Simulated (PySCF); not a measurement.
# CH4FSi− (SMILES C[SiH-]F): UB3LYP-D3(op)/6-31G (seminumerical exchange, max memory mb 1860)

Aim: a single-point energy of CH4FSi−. 

Program for the calculation: PySCF 2.14.0.

## 1. The system as given

The species is CH4FSi− (7 atoms), typed as a singlet with charge -1. SMILES: `C[SiH-]F`. Geometry: a GFN2-xTB relaxation, a rough one for these elements and not checked as a minimum.

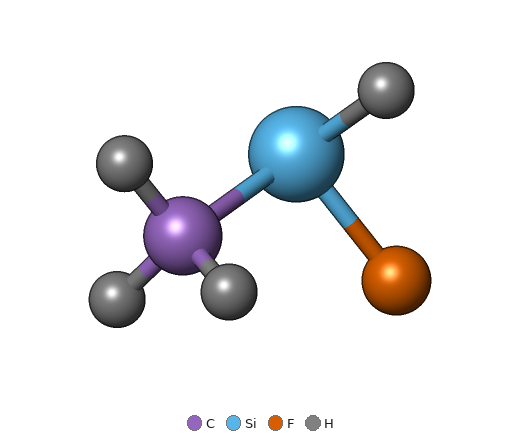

The structure, seen from a chosen angle (carbon purple, silicon blue, fluorine orange, hydrogen grey).

## 2. A single-point energy at UB3LYP-D3(op)/6-31G (seminumerical exchange, max memory mb 1860)

File start.xyz:

```xyz
7

C     -0.619000     0.374770    -0.292140
Si     0.995600    -0.664820    -0.301260
F      0.619160    -1.743790     0.991740
H     -1.448800    -0.178770    -0.743640
H     -0.473380     1.273380    -0.902000
H     -0.956350     0.705050     0.699130
H      1.882770     0.234180     0.548170
```

File calc.py:

```python
# C[SiH-]F
import pyscf.grad
from pyscf import gto, dft
from pyscf import sgx
from pyscf.pbc.tools.pyscf_ase import PySCF, ase_atoms_to_pyscf
from ase.io import read

atoms = read('start.xyz')

mol = gto.Mole()
mol.atom = ase_atoms_to_pyscf(atoms)
mol.verbose = 3
mol.charge = -1
mol.spin = 0
mol.cart = True
mol.max_memory = 1860
mol.basis = '6-31g'
mol.build()

calc0 = dft.UKS(mol)
calc0.xc = 'b3lyp'
calc0 = sgx.sgx_fit(calc0, auxbasis='def2-universal-jfit')
calc0.disp = 'd3op'
atoms.calc = PySCF(method=calc0)

e_ev = atoms.get_potential_energy()
print('energy %.6f eV' % e_ev)
```

Launch:

```
OMP_NUM_THREADS=1 python calc.py
```

Standard output:

```text
converged SCF energy = -429.836419550332  <S^2> = 1.7443824e-11  2S+1 = 1
energy -11696.444738 eV
```

Wall time 13 s (1 thread of Arm Neoverse V2, shared host); peak memory 0.26 GiB.

## 3. What came out

At UB3LYP-D3(op)/6-31G (seminumerical exchange, max memory mb 1860):

| quantity | value |
| --- | --- |
| total energy | -429.83642 Eh |
| HOMO energy | 1.14 eV |
| LUMO energy | 6.38 eV |
| HOMO–LUMO gap | 5.24 eV |
| dispersion energy | -7.13 kJ/mol |

**Reading.** The HOMO of this anion lies above zero, so its frontier levels hang on the basis. Mulliken charges run from -0.69 on C1 to +0.27 on Si2; they depend strongly on the basis. The HOMO lies at positive energy, 1.14 eV: either the electron is unbound or self-interaction and a compact basis push the level up; values depend on the basis.
